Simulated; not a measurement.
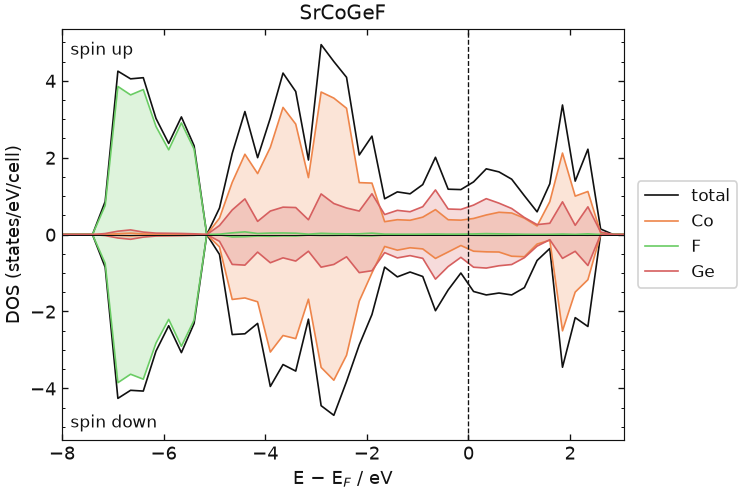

Density of states. Energies are counted from the Fermi level. The partial curves are projected on Löwdin-orthogonalised atomic shells. Spin-down states are drawn negative.

The input:

```
crystal:
  lattice:
    - [3.797299, -0.022244, 0.071946]
    - [-0.022244, 4.028699, -0.026842]
    - [0.160814, -0.059998, 8.707837]
  atoms:
    - { symbol: Sr, position: [0.232143, 0.227528, 0.336824] }
    - { symbol: Sr, position: [0.769901, 0.735554, 0.652413] }
    - { symbol: F, position: [0.275546, 0.777916, 0.50351] }
    - { symbol: F, position: [0.710898, 0.238977, 0.505883] }
    - { symbol: Co, position: [0.253003, 0.736704, 0.998429], spin: 3.0 }
    - { symbol: Co, position: [0.77848, 0.223465, 0.990161], spin: -3.0 }
    - { symbol: Ge, position: [0.764352, 0.738447, 0.167691] }
    - { symbol: Ge, position: [0.245283, 0.240408, 0.84938] }
kpoints:
  mp_grid: { grid: [5, 5, 2], shift: [0.5, 0.5, 0.0] }
magnetization:
  spin_polarized: true
scf:
  occupations: { method: fermi_dirac, width: 0.0892 }
  lower_state_search: "off"
  max_iter: 200
hamiltonian:
  pseudopotentials: { kind: paw }
  xc: lda
  hubbard:
    projectors: all-electron-ortho-atomic
    sites: [{ species: Co, l: d, u_eff: 4.92 }]
    double_counting: amf
basis:
  ecutwfc: 420
  fft_grid_basis: typed
output:
  forces: true
  stress: true
  eigenvalues: true
  populations: true
  elf: true
  write_potential: true
  volumetric_format: npy
  dos:
    e_range: [-12, 8]
    de: 0.05
    projected: { site_lists: { Co: [Co], F: [F], Ge: [Ge], Sr: [Sr] } }
checkpoint:
  read: saved_state
```

> What is the density of states at the Fermi level?

It is a metal. The density of states at the Fermi level is about 2.5 per eV and cell (mean within 0.25 eV), or 0.31 per atom.

> How spin-polarised are the states at the Fermi level?

At the Fermi level spin up gives about 1.3 and spin down about 1.2 states per eV, a polarisation (up − down)/(up + down) of about 0.0.

> What carries the states at the Fermi level?

By projected weight, the states within 0.3 eV of the Fermi level are Ge (65 %) and Co (35 %).

The structure was built from a prototype or by substitution, so it need not be a known phase. The atoms aren't at rest in this cell (largest force 2.8 eV/Å), so the relaxed material can differ. Some starting moments didn't survive the run.

Cost: the run behind this (8 atoms in its input) took 2.3 min of wall time on one thread (processor not recorded). The program was a development build.
